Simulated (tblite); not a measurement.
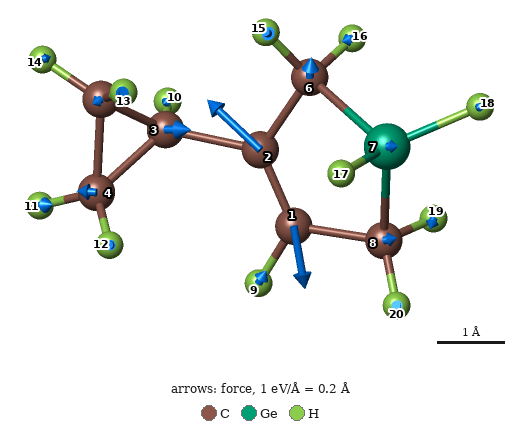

Starting geometry of C7H12Ge with the computed forces as blue arrows. A ball-and-stick model, seen at a tilt.

Method: tblite, GFN2-xTB geometry optimisation, gas phase. 

### Is this structure relaxed? If not, where do the atoms go?

It isn't relaxed: the largest force vector, on a C atom, is 5.68 eV/Å. The final displacements have little in common with the starting forces (cosine between the two patterns 0.08). The atom that moves furthest after the best rigid fit is an H atom (1.40 Å). Largest moves by element: H 1.40 Å, C 0.56 Å, Ge 0.55 Å. Some distances before and after: C–C 1.566 → 1.483 Å, C–C 1.266 → 1.327 Å, C–H 1.131 → 1.080 Å, C–C 1.469 → 1.510 Å. Bond angles that change, for instance: H–Ge–H 116.1° → 106.4°, Ge–C–H 104.0° → 113.0°, C–C–C 113.9° → 123.0°. Among other motions, torsion angles change about C–C by about 35°, C–Ge by about 30°, C–Ge by about 25°. Over 141 geometry steps the energy falls by 76.1 kJ/mol.

Timing: a run of the GFN2-xTB geometry optimisation behind this (20 atoms in its input) needed 1.9 s of wall time on one thread of Intel Xeon, with a peak memory of 0.18 GiB. The host was shared, so the time is rough.
